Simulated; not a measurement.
H3InSe (SMILES [SeH][InH2])

```yaml
atoms:
  - { symbol: Se, position_ang: [1.1329, -1.0279, 0.9794] }
  - { symbol: In, position_ang: [-0.1551, 0.6686, -0.3439] }
  - { symbol: H, position_ang: [0.1142, -2.0669, 0.7810] }
  - { symbol: H, position_ang: [-1.6527, 0.1571, -0.9975] }
  - { symbol: H, position_ang: [0.6106, 2.1955, -0.4605] }
```

Geometry: PBE0-D4/def2-TZVP; core potentials replace the inner electrons of In.

Level of theory: RKS PBE0-D4/def2-TZVPP.

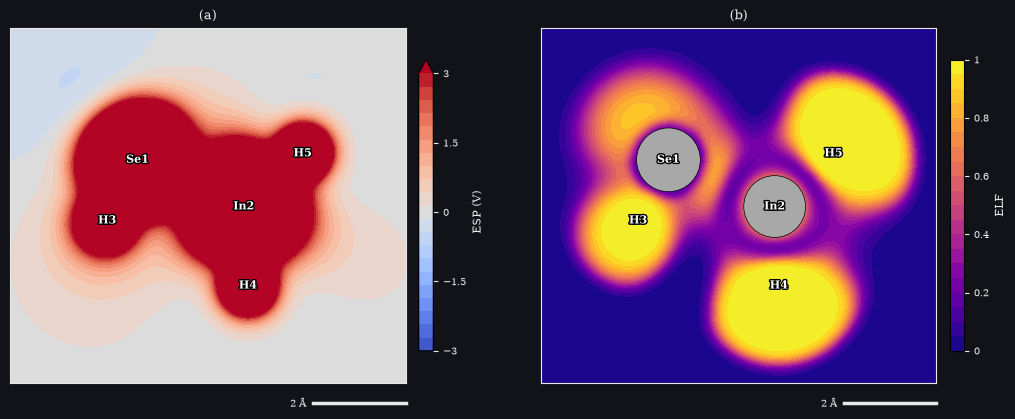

Figure 1. (a) electrostatic potential; (b) electron localisation function on the molecular plane. Grey discs cover the atomic cores in the ELF map.

Q: Read the bonding off the picture.

A:
- The plane passes through Se, In and H nuclei.
- In–Se (2.51 Å): the ELF peaks at about 0.75 in the valence shell of Se, 1.0 Å from its nucleus, and drops to about 0.20 between the two atoms.
- Se–H (1.47 Å): the ELF climbs to about 1 towards the hydrogen, as it does in any bond to H.
- In–H (1.71 Å): the ELF climbs to about 1 towards the hydrogen.
- The ELF also peaks beside Se1, away from the bonds: lone-pair regions.
- In this plane, outside the dense part of the molecule, the potential is most negative (−0.4 V) near Se1.

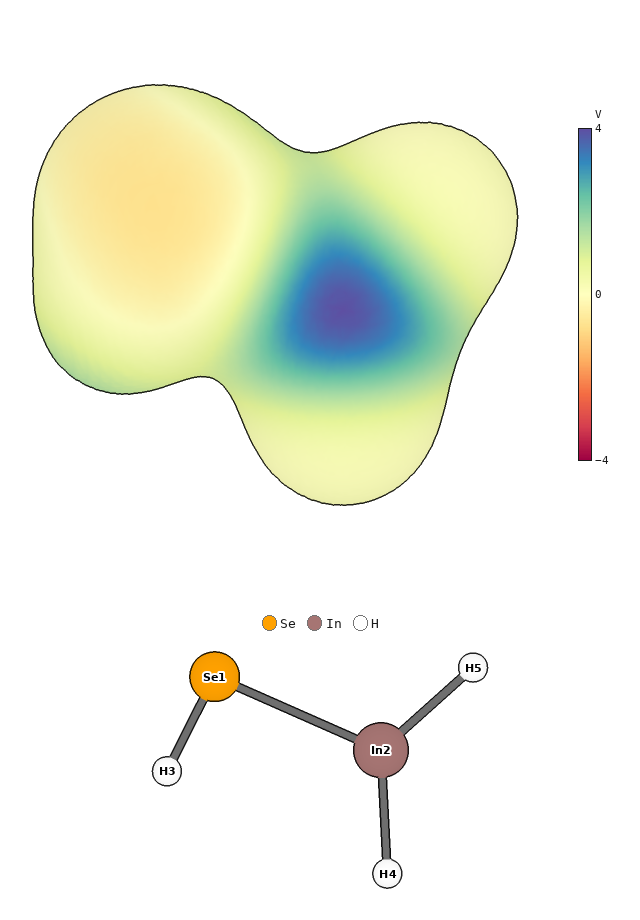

Figure 2. The molecular electrostatic potential painted on the density surface at 0.004 e/bohr³, seen across its widest extent; the colour scale runs from red (negative) to blue (positive). The bare structure is drawn below in the same view.

Q: Where is the surface potential most negative and most positive?

A: The most negative region (about −0.7 V) lies over Se1, the most positive (about +3.9 V) over In2.

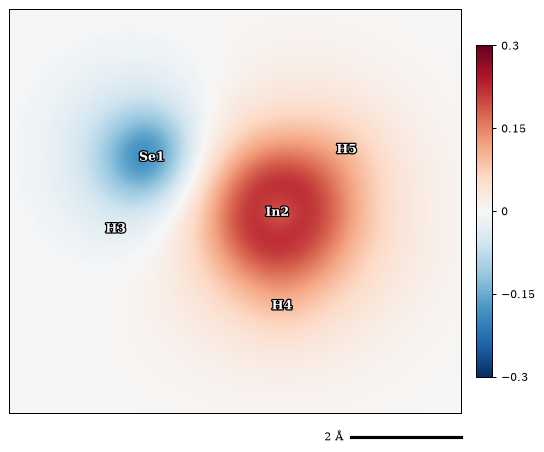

Figure 3. The LUMO on a plane 0.8 Å above the molecular plane (values in Å⁻³ᐟ²; the overall sign is arbitrary).

Q: Where does this orbital lie, and at what energy?

A: It lies mainly on In2 (about 80 %) and Se1 (about 10 %); it changes sign across the molecular plane (π type). Its energy is −1.73 eV.

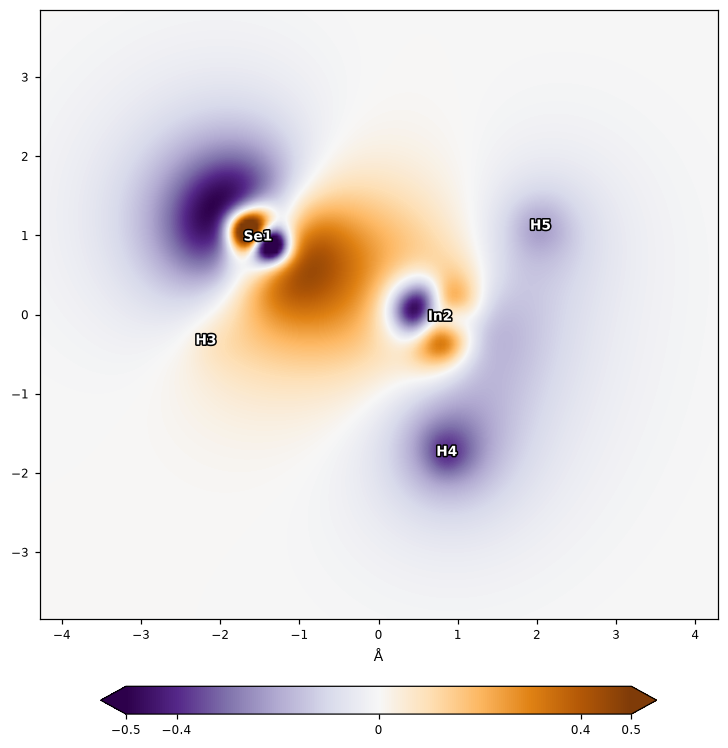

Figure 4. The HOMO−1 on the molecular plane (values in Å⁻³ᐟ²; the overall sign is arbitrary).

Q: Describe this orbital and give its energy.

A: By Hirshfeld shares it lies mainly on Se1 (about 60 %), In2 (about 25 %) and H4 (about 10 %); it is symmetric in the molecular plane (an in-plane orbital: σ, lone-pair or in-plane π type). Its energy is −7.94 eV.

Run time: the PBE0-D4/def2-TZVPP single point behind this (5 atoms in its input) needed 2.6 s of wall time on 2 threads (processor not recorded). Command: `dft run in.yaml --threads 2 --pin off --events-out ev --progress --plain --max-ram 32768MiB --backend cpu`. The program was a development build.
